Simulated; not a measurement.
# Ni on the B site in BAs: how the atoms around it move

Ni on the B site in BAs, a crystal with space group F4̄3m: charge state +1, in a supercell of 54 atoms whose total spin moment was set to 4 μB. The atoms were relaxed with r²SCAN.

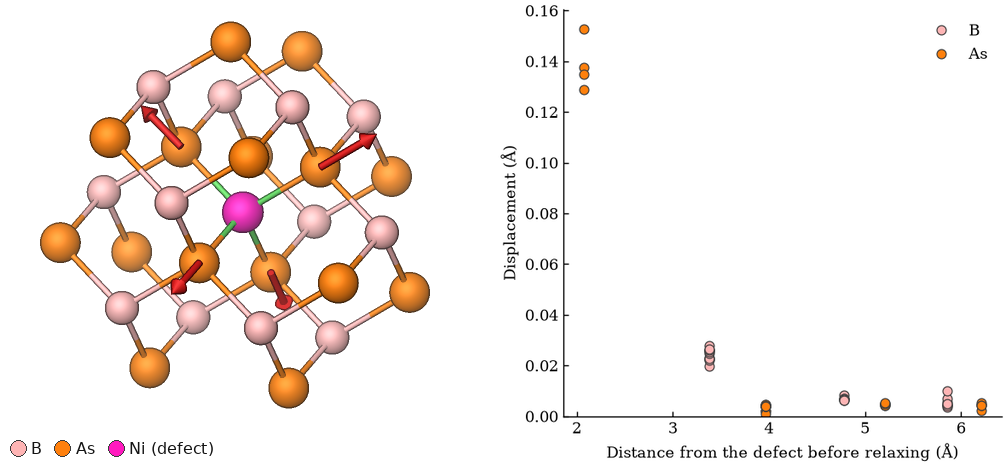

Left: the surroundings of the defect before relaxing, with arrows 10 times as long as the displacements. Right: how far each other atom moves.

The nearest neighbours of the Ni atom are four As. Their distance from it grows from 2.07 to 2.21 Å on average. The largest displacement of another atom is 0.15 Å; beyond 5.1 Å, half the shortest distance between a defect and its periodic image, no atom moves by more than 0.01 Å.

The run (relaxation of atoms, r2SCAN, spin-polarised, NiB26As27, 54 atoms, charge +1, k-mesh 2×2×2, cutoff 500 eV) took 25 min on 4 threads of Arm Neoverse V2, shared host.
